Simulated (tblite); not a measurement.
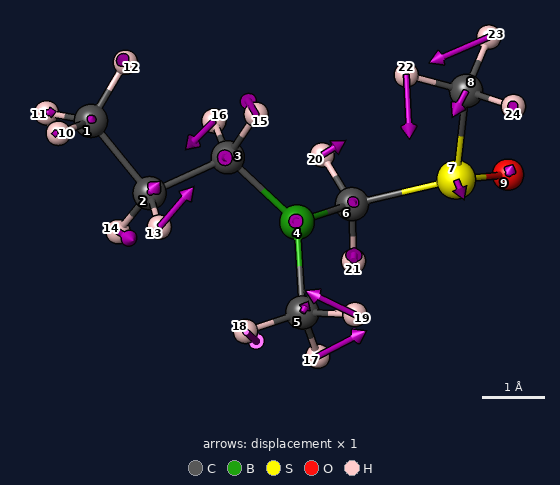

This is a relaxation of C6H15BOS. The starting structure is drawn; purple arrows show the displacements, at their true length. The two geometries are superimposed by the best rigid fit.

A ball-and-stick model, seen at a tilt.

These are results of GFN2-xTB geometry optimisation, gas phase (tblite 0.8.0), not measurements. 

Q: What did the optimiser do to the structure, and how much energy did it gain?

A: The atom that moves furthest after the best rigid fit is H22 (1.17 Å). By element the largest moves are H 1.17 Å, C 0.54 Å, S 0.38 Å, B 0.32 Å, O 0.25 Å. Among the contacts that change: C6–S7 1.781 → 1.866 Å, S7–C8 1.782 → 1.849 Å, S7–O9 1.520 → 1.464 Å, C8–H24 1.131 → 1.086 Å. Bond angles that change, for instance: C6–S7–C8 113.6° → 95.2°, C8–S7–O9 113.1° → 105.4°, B4–C6–H20 109.8° → 116.6°. Groups turn about B4–C5 by about 50°, C1–C2 by about 40°, S7–C8 by about 40°. Over 183 geometry steps the energy falls by 1.380 eV.

The GFN2-xTB geometry optimisation behind this (24 atoms in its input) took 2.8 s on one thread of Arm Neoverse N1, with a peak memory of 0.18 GiB. The host was shared with other jobs, which can slow a run.
